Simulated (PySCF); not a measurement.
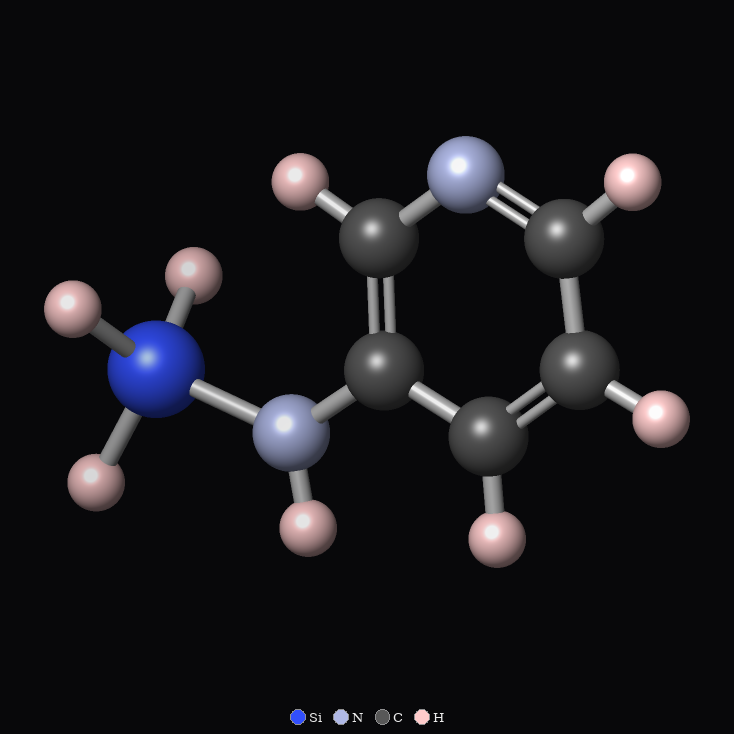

A ball-and-stick model of a molecule. Multiple sticks mark multiple bonds (one Kekulé form).

The geometry was computed by an optimisation with GFN2-xTB. No frequency run is at hand to confirm it as a minimum.

Identify the structure.

Formula C₅H₈N₂Si. Its SMILES string is `[SiH3]Nc1cccnc1`. Independent rings (smallest set): 1 of 6 members, 1 of them aromatic. Among its groups: Si–H bond, Si–N bond. Coordination: 1 Si tetrahedral; 1 N trigonal planar; 5 C trigonal planar; 1 N bent.

More results for the same structure follow; atom numbers are the same in all pictures, views and colours differ.

Geometry

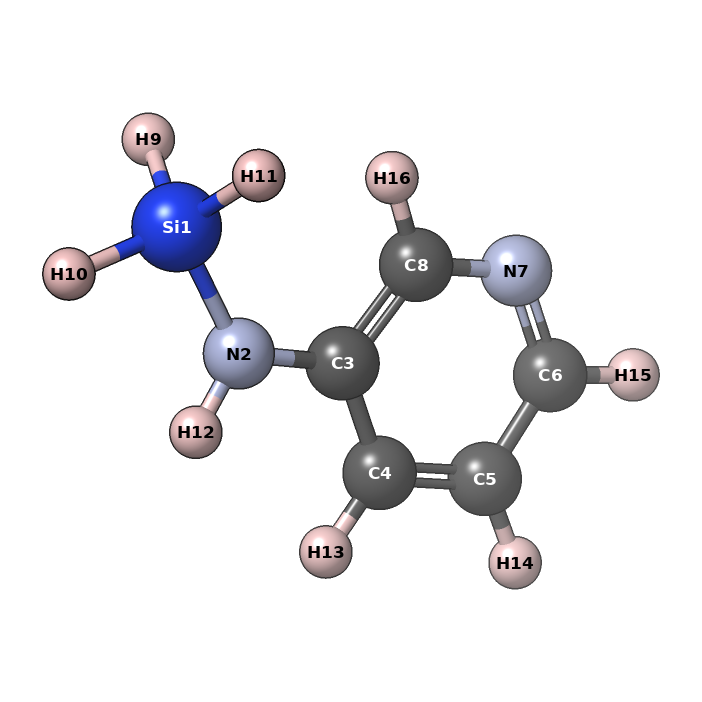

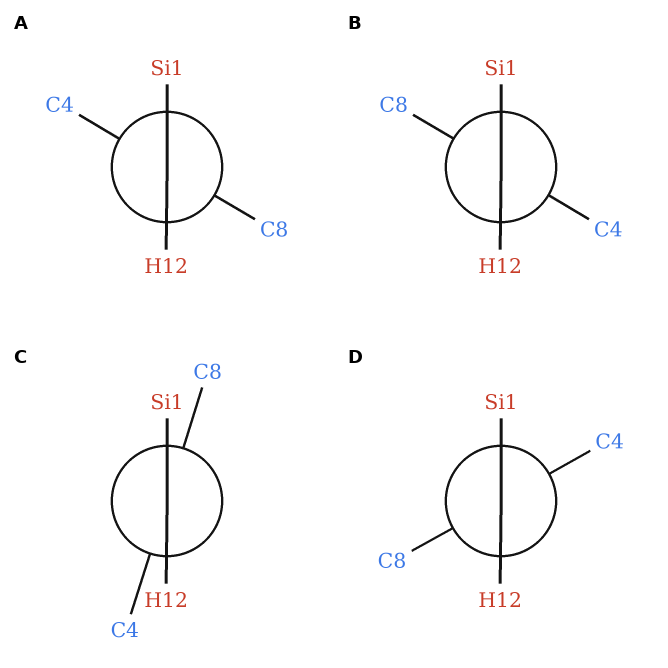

Distant atoms are faded towards the background colour. Bonds that would overlap in a projection are set slightly apart. No frequency run is at hand to confirm it as a minimum.

Which Newman projection shows the view along N2–C3, with N2 in front?

Answer. C. The torsion angle Si1–N2–C3–C4 is −179°, antiperiplanar (anti).

Dipole moment

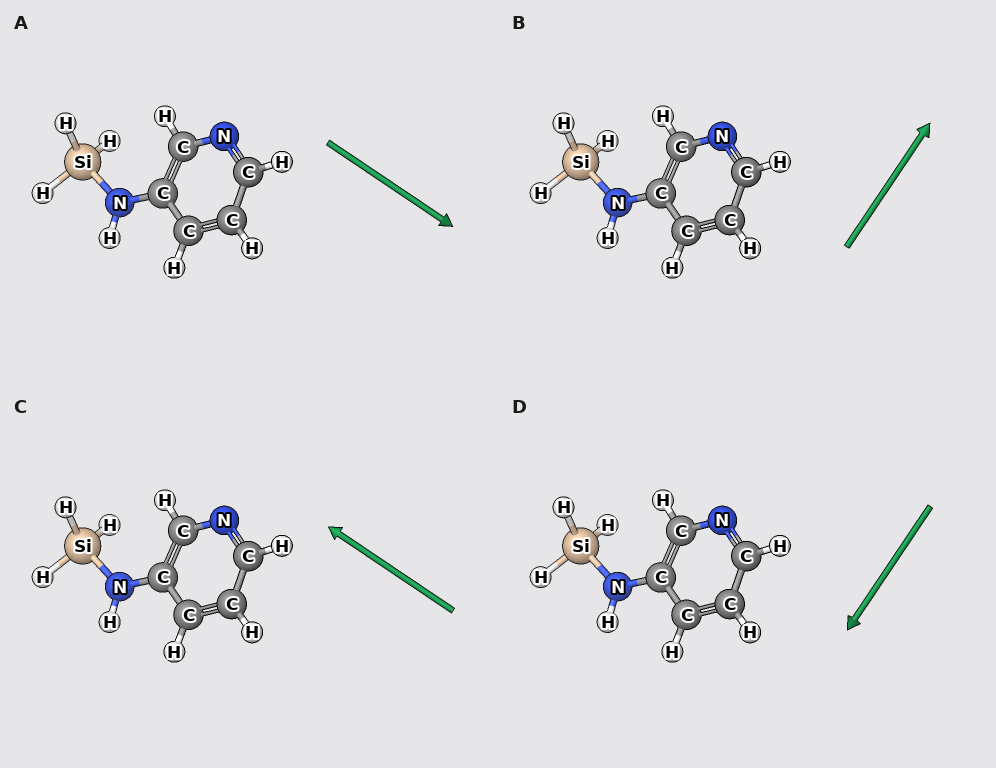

The same molecule four times, each with an arrow. No frequency run is at hand to confirm it as a minimum. Method: B3LYP/pcJ-1, gas phase (PySCF 2.14.0).

Which arrow points along the dipole moment, from the negative to the positive end?

Answer. D. The dipole moment is 3.28 D.

Spin–spin coupling

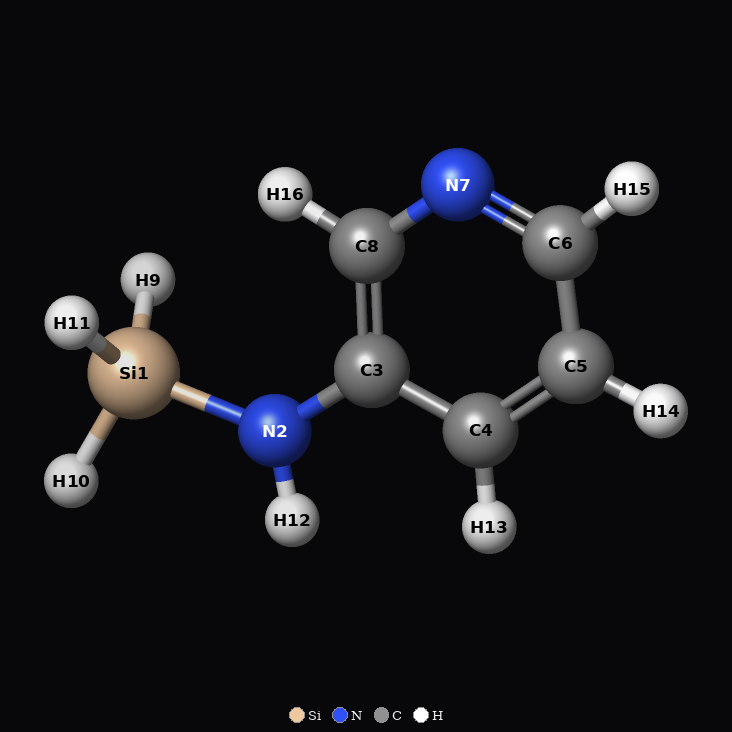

No frequency run is at hand to confirm it as a minimum. Properties computed with B3LYP/pcJ-1 indirect spin-spin coupling, non-relativistic, gas phase (PySCF 2.14.0). Isotopes: 13C, 1H, 15N, 29Si.

Give the spin–spin coupling constants of these pairs, with the number of bonds between them: Si1/H11, Si1/H10, Si1/N2, N2/H12, N2/C3, N2/H10, N2/C8, N2/C4, C3/N7, N2/H16, C4/N7, N7/H14.

```csv
pair,bonds apart,J (Hz)
"Si1, H11",1,−231.6
"Si1, H10",1,−218.2
"Si1, N2",1,17.9
"N2, H12",1,−85.2
"N2, C3",1,−14.7
"N2, H10",2,−5.3
"N2, C8",2,−4.3
"N2, C4",2,−1.4
"C3, N7",2,2.3
"N2, H16",3,−1.1
"C4, N7",3,−3.5
"N7, H14",3,−1.4
```

Quadrupole coupling

No frequency run is at hand to confirm it as a minimum. Electric field gradients from the ground-state density, B3LYP/pcJ-1 (PySCF 2.14.0), non-relativistic apart from any core potentials.

Give the largest field-gradient component, the quadrupole coupling constant and the asymmetry for 14N at N2 (Q = 20.44 mb), 14N at N7 (Q = 20.44 mb).

| atom | V_zz (a.u.) | e²qQ/h (MHz) | η |
| --- | --- | --- | --- |
| N2 | −0.926 | −4.45 | 0.41 |
| N7 | −1.171 | −5.62 | 0.42 |

The geometry is semi-empirical. Around Si such bond lengths and angles can be off by a tenth of an ångström or more and by several degrees, and values that hang on the shape move with them.

Timing: the B3LYP/pcJ-1 indirect spin-spin coupling run behind this (16 atoms in its input) needed 86 s of wall time on one thread (processor not recorded).
